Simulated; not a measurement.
# Is HfRe in the Bh ordering a stable metal?

Question: is the lattice of HfRe in the Bh ordering stable, and if so, what are its coupling constant and resistivity?

Program: an electronic-structure code. Level of theory: DFT PBEsol, scalar-relativistic, plane waves, PAW. Results are calculated unless marked as measured.

The structure was built from a prototype and need not be the compound's stable phase.

### Step 1. The structure

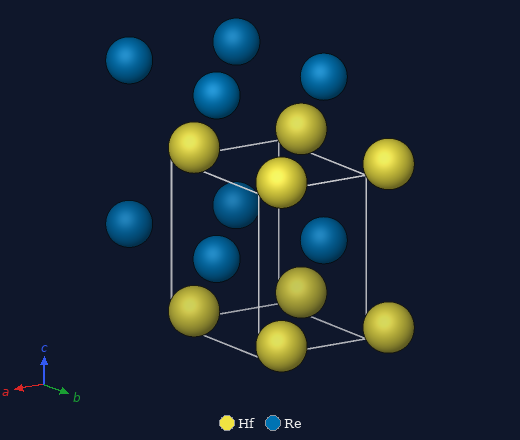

The cell as given, from a free direction (hafnium yellow, rhenium blue). 2×2×2 cells are drawn.

### Step 2. Rough relaxation

The start is far from rest, so a relaxation with loose thresholds does the first part.

The input, input.yaml:

```yaml
crystal:
  lattice:
    - [2.97267, 0.0, 0.0]
    - [-1.48633, 2.57441, 0.0]
    - [0.0, 0.0, 4.85437]
  atoms:
    - { symbol: Hf, position: [0.33333333, 0.66666667, 0.25] }
    - { symbol: Re, position: [0.66666667, 0.33333333, 0.75] }
kpoints:
  mp_grid: { grid: [9, 9, 4] }
hamiltonian:
  xc: pbesol
scf:
  occupations: { method: gaussian, width: 0.1 }
output:
  forces: true
  stress: true
  eigenvalues: true
relax:
  adjacent_minimum: "off"
  f_tol: 0.05
  max_steps: 80
  cell: { stress_tol: 0.5 }
```

Started as:

```console
dft run input.yaml --threads 4 --pin off --max-ram 8192MiB --backend cpu --events-out ev --progress --plain --runs-dir out
```

Numbers of over 12 decimals in the logs are rounded to 6 here.

What it wrote:

```text
The last accepted step is kept in <dir> (removed where the run ends without a failure and the disk answers)
Engine: dft, aarch64-unknown-linux-gnu
Pseudopotentials: kind: paw
Pseudopotential: Hf, paw, valence charge 26, recommended cutoff 420 eV (normal), Hf.paw
Pseudopotential: Re, paw, valence charge 15, recommended cutoff 420 eV (normal), Re.paw
Functional definition: PBEsol
  exchange = pbesol_x
  correlation = pbesol_c
Crystal: 2 atoms, lattice volume = 37.150 Å³
Basis set: ecut = 420 eV, 701 PW (Γ), exchange–correlation on 40×40×72 points (8 copies of the dense FFT grid, shifted against one another)
Bands: 25, of which v1, the nominal top of the filled ones, is band 21 counted from 1 (20 counted from 0)
Symmetry: 12 space group operations
Space group: P-6m2 (ITA 187), of the structure as read, at distance tolerance 3.3e-5 Å
k-points: 36 of 324 (time reversal used)
Non-local potential: Hf, projectors of the file, l = 0: 3, l = 1: 2, l = 2: 2, l = 3: 3
Non-local potential: Re, projectors of the file, l = 0: 3, l = 1: 2, l = 2: 2, l = 3: 1
PAW form: soft (Blöchl's): semilocal exchange-correlation on the pseudo side does not see the compensation charge
PAW frozen core: Hf, regenerated for the run's functional, and the local potential with it (the file was generated under x = pbe(κ = 0.804, μ = 0.219515), c = pbe(β = 0.066725))
PAW frozen core: Re, regenerated for the run's functional, and the local potential with it (the file was generated under x = pbe(κ = 0.804, μ = 0.219515), c = pbe(β = 0.066725))
PAW one-centre angular grid: Hf, 590 points (default); XC on 64 Gauss nodes
PAW one-centre angular grid: Re, 590 points (default); XC on 64 Gauss nodes
Initial density: superposition of atomic densities (neutral atoms: chi_scale 0, normalization atom), corrected by the library's trained network
Initial wavefunctions: pseudopotential atomic-orbital guess
Functional: x = pbesol(κ = 0.804, μ = 0.123457), c = pbesol(β = 0.046)
SCF iter   1: F=—  HF=-26334.479501 eV  |F-HF|=—  |Δ(HF+E_count)|=         —  Δρ=9.30e-3  dr2=5.42e-2  ethr=1.77e-3  ⟨swp⟩=5.0  Hψ=3388  notcnv=0
preconditioner: auto → Kerker (q_TF=auto, 2.774 Å⁻¹)  [metal: Δε(μ)=0.015 eV  Ē_g=14.268 eV  σ=0.100 eV  W_gap=0.09  n_scr=22 (ndim 8)  ℏωp=33.9 eV  f_vac=0.000  D(μ)=3.03/eV (n_scr^D=34)]
SCF iter   2: F=—  HF=-26334.473298 eV  |F-HF|=—  |Δ(HF+E_count)|=   6.20e-3  Δρ=5.51e-3  dr2=2.02e-2  ethr=1.32e-4  ⟨swp⟩=1.1  Hψ=1193  notcnv=0
SCF iter   3: F=—  HF=-26334.469196 eV  |F-HF|=—  |Δ(HF+E_count)|=   4.10e-3  Δρ=8.98e-4  dr2=2.93e-4  ethr=4.92e-5  ⟨swp⟩=2.0  Hψ=1010  notcnv=0  defer=1
SCF iter   4: F=—  HF=-26334.469159 eV  |F-HF|=—  |Δ(HF+E_count)|=   3.70e-5  Δρ=3.45e-4  dr2=3.29e-5  ethr=7.14e-7  ⟨swp⟩=2.1  Hψ=1605  notcnv=0  defer=1
SCF iter   5: F=—  HF=-26334.469110 eV  |F-HF|=—  |Δ(HF+E_count)|=   4.87e-5  Δρ=1.12e-4  dr2=4.40e-6  ethr=8.03e-8  ⟨swp⟩=2.5  Hψ=1625  notcnv=0  defer=1
SCF iter   6: F=—  HF=-26334.469105 eV  |F-HF|=—  |Δ(HF+E_count)|=   4.97e-6  Δρ=4.28e-5  dr2=6.39e-7  ethr=1.07e-8  ⟨swp⟩=2.1  Hψ=1405  notcnv=0  defer=1
SCF iter   7: F=-26334.469105 eV  HF=-26334.469105 eV  |F-HF|=4.18e-8  |Δ(HF+E_count)|=   3.47e-8  Δρ=1.25e-5  dr2=5.67e-8  ethr=2.44e-10  ⟨swp⟩=5.4  Hψ=3750  notcnv=0
SCF 1 converged in 7 iterations: F = -26334.469105 eV  dr2 = 5.67e-8
  greatest PAW one-centre occupation: 0.999 electrons in one spin orbital (limit 2), on the Re atom at site 1 (counted from 0), in its partial waves of l = 0
relax step   1: F+E_penalty+E_count = -26334.46910507 eV  Δ(F+E_penalty+E_count) = +0.000e0 eV  max|allowed force component| = 4.857e-17 eV/Å  Δτ_max = 0.0000 Å  P = -12.967 GPa  Ω = 37.150 Å³  (7 SCF iters, dr2 threshold 1.00e-7 eV, accepted)
Crystal: 2 atoms, lattice volume = 32.883 Å³
Basis set: ecut = 420 eV, 639 PW (Γ), exchange–correlation on 40×40×72 points (8 copies of the dense FFT grid, shifted against one another)
Initial density: handed on by an earlier stage of this run
Initial wavefunctions: those handed on with the density
iter 1 solved again at ethr=1.20e-3 eV; its pass at ethr=3.10e-3 eV (dr2=4.93e-1 eV) is discarded
SCF iter   1: F=—  HF=-26334.581734 eV  |F-HF|=—  |Δ(HF+E_count)|=         —  Δρ=2.03e-2  dr2=4.94e-1  ethr=1.20e-3  ⟨swp⟩=1.0  Hψ=4617  notcnv=0
preconditioner: auto → Kerker (q_TF=auto, 2.830 Å⁻¹)  [metal: Δε(μ)=0.046 eV  Ē_g=14.622 eV  σ=0.100 eV  W_gap=0.25  n_scr=10 (ndim 8)  ℏωp=36.1 eV  f_vac=0.000  D(μ)=2.96/eV (n_scr^D=34)]
SCF iter   2: F=—  HF=-26334.547909 eV  |F-HF|=—  |Δ(HF+E_count)|=   3.38e-2  Δρ=1.15e-2  dr2=1.61e-1  ethr=1.20e-3  ⟨swp⟩=1.0  Hψ=901  notcnv=0
SCF iter   3: F=—  HF=-26334.531140 eV  |F-HF|=—  |Δ(HF+E_count)|=   1.68e-2  Δρ=1.79e-3  dr2=1.11e-3  ethr=3.94e-4  ⟨swp⟩=1.9  Hψ=961  notcnv=0
SCF iter   4: F=—  HF=-26334.531097 eV  |F-HF|=—  |Δ(HF+E_count)|=   4.29e-5  Δρ=9.75e-4  dr2=4.79e-4  ethr=2.72e-6  ⟨swp⟩=2.6  Hψ=1686  notcnv=0
SCF iter   5: F=—  HF=-26334.530565 eV  |F-HF|=—  |Δ(HF+E_count)|=   5.33e-4  Δρ=2.90e-4  dr2=1.44e-5  ethr=1.17e-6  ⟨swp⟩=2.0  Hψ=1598  notcnv=0
SCF iter   6: F=—  HF=-26334.530550 eV  |F-HF|=—  |Δ(HF+E_count)|=   1.42e-5  Δρ=7.16e-5  dr2=1.56e-6  ethr=3.50e-8  ⟨swp⟩=2.5  Hψ=1639  notcnv=0
SCF iter   7: F=—  HF=-26334.530550 eV  |F-HF|=—  |Δ(HF+E_count)|=   2.80e-7  Δρ=1.66e-5  dr2=7.70e-8  ethr=4.88e-10  ⟨swp⟩=6.5  Hψ=4385  notcnv=0
SCF iter   8: F=-26334.530550 eV  HF=-26334.530550 eV  |F-HF|=2.35e-8  |Δ(HF+E_count)|=   3.83e-8  Δρ=5.59e-6  dr2=1.15e-8  ethr=1.88e-10  ⟨swp⟩=4.2  Hψ=3219  notcnv=0
SCF 2 converged in 8 iterations: F = -26334.530550 eV  dr2 = 1.15e-8
relax step   2: F+E_penalty+E_count = -26334.53055004 eV  Δ(F+E_penalty+E_count) = -6.144e-2 eV  max|allowed force component| = 1.388e-17 eV/Å  Δτ_max = 0.0000 Å  P = +11.654 GPa  Ω = 32.883 Å³  energy of the carried Pulay correction = +2.283e-3 eV  (8 SCF iters, dr2 threshold 2.00e-7 eV, accepted)
Crystal: 2 atoms, lattice volume = 34.728 Å³
Basis set: ecut = 420 eV, 687 PW (Γ), exchange–correlation on 40×40×72 points (8 copies of the dense FFT grid, shifted against one another)
iter 1 solved again at ethr=5.52e-4 eV; its pass at ethr=3.10e-3 eV (dr2=2.26e-1 eV) is discarded
SCF iter   1: F=—  HF=-26334.613482 eV  |F-HF|=—  |Δ(HF+E_count)|=         —  Δρ=1.33e-2  dr2=2.26e-1  ethr=5.52e-4  ⟨swp⟩=1.0  Hψ=4856  notcnv=0
preconditioner: auto → Kerker (q_TF=auto, 2.805 Å⁻¹)  [metal: Δε(μ)=0.042 eV  Ē_g=14.341 eV  σ=0.100 eV  W_gap=0.23  n_scr=10 (ndim 8)  ℏωp=35.1 eV  f_vac=0.000  D(μ)=3.06/eV (n_scr^D=34)]
SCF iter   2: F=—  HF=-26334.598665 eV  |F-HF|=—  |Δ(HF+E_count)|=   1.48e-2  Δρ=7.22e-3  dr2=7.01e-2  ethr=5.52e-4  ⟨swp⟩=1.0  Hψ=900  notcnv=0
SCF iter   3: F=—  HF=-26334.591877 eV  |F-HF|=—  |Δ(HF+E_count)|=   6.79e-3  Δρ=1.04e-3  dr2=5.19e-4  ethr=1.71e-4  ⟨swp⟩=1.2  Hψ=912  notcnv=0
SCF iter   4: F=—  HF=-26334.591826 eV  |F-HF|=—  |Δ(HF+E_count)|=   5.13e-5  Δρ=3.73e-4  dr2=2.76e-5  ethr=1.26e-6  ⟨swp⟩=2.0  Hψ=1601  notcnv=0
SCF iter   5: F=—  HF=-26334.591809 eV  |F-HF|=—  |Δ(HF+E_count)|=   1.70e-5  Δρ=1.13e-4  dr2=4.97e-6  ethr=6.74e-8  ⟨swp⟩=2.5  Hψ=1625  notcnv=0
SCF iter   6: F=—  HF=-26334.591801 eV  |F-HF|=—  |Δ(HF+E_count)|=   8.42e-6  Δρ=5.37e-5  dr2=1.34e-6  ethr=1.21e-8  ⟨swp⟩=2.0  Hψ=1462  notcnv=0
SCF iter   7: F=-26334.591799 eV  HF=-26334.591799 eV  |F-HF|=1.66e-7  |Δ(HF+E_count)|=   1.30e-6  Δρ=1.87e-5  dr2=1.62e-7  ethr=4.88e-10  ⟨swp⟩=3.9  Hψ=4116  notcnv=0
the search or the solves at the SCF's close seem to have found levels that the self-consistency loop had missed (the run counts 1). By its estimate they hold under 1e-12 electrons; where the run keeps them, the occupations were computed again with them
SCF 3 converged in 7 iterations: F = -26334.591799 eV  dr2 = 1.62e-7
relax step   3: F+E_penalty+E_count = -26334.59179913 eV  Δ(F+E_penalty+E_count) = -6.125e-2 eV  max|allowed force component| = 0.000e0 eV/Å  Δτ_max = 0.0000 Å  P = -0.749 GPa  Ω = 34.728 Å³  energy of the carried Pulay correction = +1.265e-3 eV  (7 SCF iters, dr2 threshold 2.00e-7 eV, accepted)
[...]
relax step   4: F+E_penalty+E_count = -26334.60314625 eV  Δ(F+E_penalty+E_count) = -1.135e-2 eV  max|allowed force component| = 1.203e-16 eV/Å  Δτ_max = 0.0000 Å  P = -0.341 GPa  Ω = 34.684 Å³  energy of the carried Pulay correction = +1.291e-3 eV  (6 SCF iters, dr2 threshold 2.00e-7 eV, accepted)
[...]
relax step   5: F+E_penalty+E_count = -26334.67086621 eV  Δ(F+E_penalty+E_count) = -6.772e-2 eV  max|allowed force component| = 9.252e-17 eV/Å  Δτ_max = 0.0000 Å  P = +2.725 GPa  Ω = 34.363 Å³  energy of the carried Pulay correction = +1.477e-3 eV  (8 SCF iters, dr2 threshold 2.00e-7 eV, accepted)
[...]
relax step   6: F+E_penalty+E_count = -26334.73112607 eV  Δ(F+E_penalty+E_count) = -6.026e-2 eV  max|allowed force component| = 9.252e-17 eV/Å  Δτ_max = 0.0000 Å  P = +4.260 GPa  Ω = 34.605 Å³  energy of the carried Pulay correction = +1.360e-3 eV  (8 SCF iters, dr2 threshold 2.00e-7 eV, accepted)
[...]
relax step   7: F+E_penalty+E_count = -26334.61013513 eV  Δ(F+E_penalty+E_count) = +1.210e-1 eV  max|allowed force component| = 7.401e-17 eV/Å  Δτ_max = 0.0000 Å  P = -13.045 GPa  Ω = 38.374 Å³  energy of the carried Pulay correction = -5.670e-4 eV  (8 SCF iters, dr2 threshold 2.00e-7 eV, rejected (line search))
[...]
relax step   8: F+E_penalty+E_count = -26334.74054138 eV  Δ(F+E_penalty+E_count) = -9.415e-3 eV  max|allowed force component| = 1.850e-16 eV/Å  Δτ_max = 0.0000 Å  P = +0.006 GPa  Ω = 35.391 Å³  energy of the carried Pulay correction = +9.418e-4 eV  (11 SCF iters, accepted)
Basis set: ecut = 420 eV, 685 PW (Γ), exchange–correlation on 48×48×60 points (8 copies of the dense FFT grid, shifted against one another)
Initial wavefunctions: pseudopotential atomic-orbital guess (no wavefunctions were taken with the density)
iter 1 solved again at ethr=1.17e-8 eV; its pass at ethr=3.10e-3 eV (dr2=4.80e-6 eV) is discarded
SCF iter   1: F=—  HF=-26334.740521 eV  |F-HF|=—  |Δ(HF+E_count)|=         —  Δρ=2.58e-4  dr2=2.38e-6  ethr=1.17e-8  ⟨swp⟩=3.2  Hψ=6033  notcnv=0
preconditioner: auto → Kerker (q_TF=auto, 2.796 Å⁻¹)  [metal: Δε(μ)=0.097 eV  Ē_g=14.472 eV  σ=0.100 eV  W_gap=0.46  n_scr=20 (ndim 8)  ℏωp=34.8 eV  f_vac=0.000  D(μ)=1.33/eV (n_scr^D=8)]
SCF iter   2: F=—  HF=-26334.740518 eV  |F-HF|=—  |Δ(HF+E_count)|=   3.26e-6  Δρ=1.40e-4  dr2=9.32e-7  ethr=5.80e-9  ⟨swp⟩=2.0  Hψ=1404  notcnv=0
SCF iter   3: F=—  HF=-26334.740518 eV  |F-HF|=—  |Δ(HF+E_count)|=   4.00e-7  Δρ=5.87e-5  dr2=1.39e-7  ethr=2.27e-9  ⟨swp⟩=2.8  Hψ=1796  notcnv=0
SCF iter   4: F=—  HF=-26334.740518 eV  |F-HF|=—  |Δ(HF+E_count)|=   8.11e-8  Δρ=4.63e-6  dr2=5.20e-9  ethr=3.39e-10  ⟨swp⟩=2.3  Hψ=1575  notcnv=0
iter 5 did not close the SCF: its close was put off for the readings that it lacked (scf_convergence_deferred on its scf_iter line)
SCF iter   5: F=-26334.740518 eV  HF=-26334.740518 eV  |F-HF|=3.20e-10  |Δ(HF+E_count)|=   1.17e-9  Δρ=1.07e-6  dr2=2.51e-10  ethr=1.27e-11  ⟨swp⟩=2.0  Hψ=1604  notcnv=0
SCF iter   6: F=-26334.740518 eV  HF=-26334.740518 eV  |F-HF|=2.91e-11  |Δ(HF+E_count)|=  6.55e-11  Δρ=2.10e-7  dr2=1.31e-11  ethr=1.00e-12  ⟨swp⟩=2.8  Hψ=3355  notcnv=0
SCF 9 converged in 6 iterations: F = -26334.740518 eV  dr2 = 1.31e-11
relax step   9: F+E_penalty+E_count = -26334.74051803 eV  Δ(F+E_penalty+E_count) = +2.335e-5 eV  max|allowed force component| = 1.295e-16 eV/Å  Δτ_max = 0.0000 Å  P = +0.005 GPa  Ω = 35.391 Å³  stress off target by 2.16e-1 GPa  SCF on the basis re-selected at this cell (its energy is not comparable with the rows above)  (6 SCF iters)
basis re-selected at this cell: Δ(F+E_penalty+E_count) = +2.335e-5 eV, ΔP = -0.001 GPa vs the last step (what re-selecting the basis moved, of the pressure what is left beyond the Pulay correction that the steps carried, after the strain that the cell walked since its last selection, with what the two solves' SCF thresholds leave and, on support functions, any second-order correction that the steps lacked; it is no measure of the basis error at this ecutwfc). The dense FFT grid was sized anew with the basis: this SCF ran on 24×24×30 points, the steps before it on 20×20×36, so part of this shift can come from that change (see relax.cell in the input reference). [rest of the remark cut]
SCF converged after 6 iterations
Free energy (F): -26334.740518 eV
Harris-Foulkes:  -26334.740518 eV  (|F-HF|=2.91e-11)
Internal energy: -26334.733861 eV  (E = F + TS)
E sigma→0 (E₀):  -26334.737190 eV
Entropy (-TS):   -0.006657 eV (-3.328 meV/atom)
Fermi energy:    22.271967 eV
--- Per-component energies (eV) ---
  E_band       = 17.562688
  E_kinetic    = 968.872483
  E_local      = -5857.445657  (includes V_loc(G=0)·N_el)
  E_nonlocal   = -1183.389018
  E_hartree    = 2695.654176
  E_xc         = -699.426815
  E_vxc        = -570.751625  (∫ρ·V_xc dr)
  E_paw        = -15340.743789  (= ΣΔE_a)
  E_vpaw       = 1268.968433  (= ΣTr[D̂ρ^β])
  E_aug_tail   = -0.000078  (compensation charges beyond the density's cutoff)
  E_ewald      = -6919.739516
  E_core_change = 1.484353  (= ΣΔE_core)
  E_smearing   = -0.006657  (= −TS)
  E_closure    = 0.000000  (closes the sum)
  Σ components = -26334.740518   (vs F -26334.740518, Δ=0.00e0)
--- Forces (eV/Å), atoms counted from 1 ---
  atom   1  Hf     0.00000000    -0.00000000     0.00000000
  atom   2  Re    -0.00000000     0.00000000    -0.00000000
  max |Σ_I F_I| component: 3.70e-17 eV/Å
--- Stress (GPa, compression-positive) ---
       -0.100542      -0.000000      -0.000000
       -0.000000      -0.100542       0.000000
       -0.000000       0.000000       0.215504
  P = ⅓ Tr σ = 0.0048 GPa (0.048 kbar)
--- Band table (eV; the first three rows and the last of 36) ---
  k-point 0: bands = [... 17 lower, 21.1211, 21.1211, 22.0950, 22.0950, 23.9556, 23.9556, 24.3978, 25.4255]
  k-point 1: bands = [... 17 lower, 20.6664, 20.6664, 21.8532, 21.8532, 22.9121, 24.5205, 24.8045, 24.8045]
  k-point 2: bands = [... 17 lower, 20.5701, 20.5701, 21.2265, 21.2265, 21.5148, 23.7310, 26.4398, 26.4398]
  k-point 35: bands = [... 17 lower, 19.6238, 19.8425, 20.7341, 22.2122, 23.9183, 24.2453, 24.3771, 27.2700]
--- Relaxed structure (8 steps of the walk, 7 accepted, 1 SCFs on fresh bases) ---
  F+E_penalty+E_count = -26334.74051803 eV   max|allowed force component| = 1.295e-16 eV/Å   (the final SCF, on the basis selected at the relaxed cell)
  cell:  # Å, volume = 35.3914 Å³
    - [3.130664, -3.040177216806509e-6, 0.0]
    - [-1.565329, 2.711236, 0.0]
    - [0.0, 0.0, 4.169604]
  atoms:
    - { symbol: Hf, position: [0.333333, 0.666667, 0.250000] }
    - { symbol: Re, position: [0.666667, 0.333333, 0.750000] }
```

The job ended after 9.1 s (4 threads of Arm Neoverse V2, shared host; peak memory 0.37 GiB).

Step by step:

```
step  energy less that of the first step (eV)  largest force component (eV/Å)  pressure (GPa)  volume (Å³)
   1                                   0.0000                          0.0000          -12.97        37.15
   2                                  -0.0614                          0.0000           11.65        32.88
   3                                  -0.1227                          0.0000           -0.75        34.73
   4                                  -0.1340                          0.0000           -0.34        34.68
   5                                  -0.2018                          0.0000            2.72        34.36
   6                                  -0.2620                          0.0000            4.26        34.61
   7                                  -0.1410                          0.0000          -13.05        38.37
   8                                  -0.2714                          0.0000            0.01        35.39
  9*                                  -0.2714                          0.0000            0.00        35.39
```

Relaxation steps marked * repeat the geometry before them on a plane-wave basis chosen anew for their cell, so energy and pressure can jump there. Relaxation step 7 was tried and not accepted.

The run keeps the 12 symmetry operations that it works with, so distortions that break them were not tested.

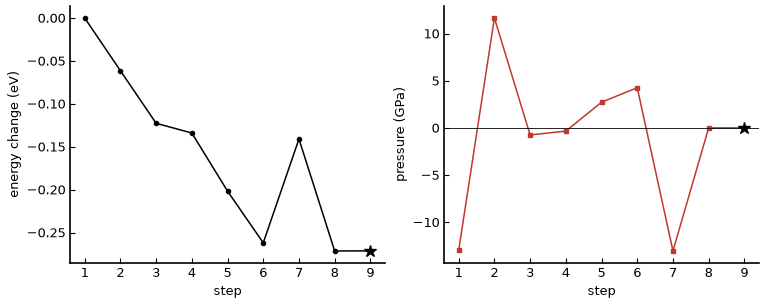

Energy and pressure along the relaxation. Stars mark steps on a basis chosen anew.

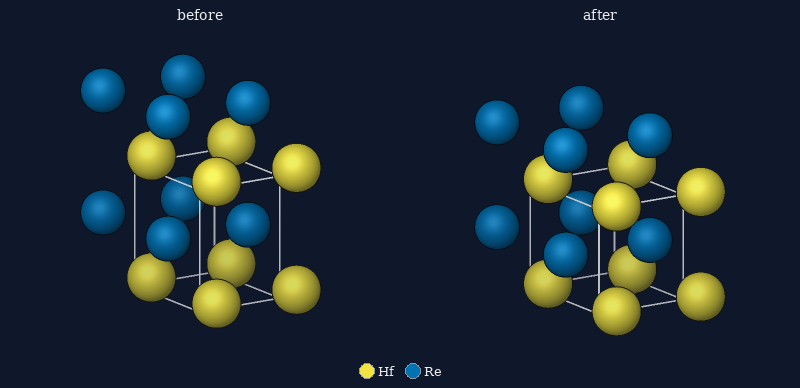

The structure before and after the relaxation, drawn at the same scale.

```
     cell as run  before  after   change
           a (Å)   2.973  3.131   +5.3 %
           b (Å)   2.973  3.131   +5.3 %
           c (Å)   4.854  4.170  -14.1 %
volume (Å³/atom)   18.57  17.70   -4.7 %
```

Final coordinates:

```xyz
2
Lattice="3.1307 0.0000 0.0000 -1.5653 2.7112 0.0000 0.0000 0.0000 4.1696" Properties=species:S:1:pos:R:3 pbc="T T T"
Hf    0.0000    1.8075    1.0424
Re    1.5653    0.9037    3.1272
```

Numbers from this step:

| Quantity | Value |
| --- | --- |
| pressure | 0.004807 GPa |
| volume per atom | 17.70 Å³ |
| metallic on mesh | yes |
| gap on the k-mesh | 0 eV |

The largest force is now zero by symmetry and the largest stress component 0.22 GPa.

(Part 1 of 3 ends here.)

[Logs are printed without paths, hosts, clocks, repeated set-up lines and the standing remarks that a program may print on its own settings, such as how far it seeks lower states.]

[Hosts, paths, dates, database ids (printed as entryN), source tags and the programs' standing remarks are cut or masked in the printed files.]
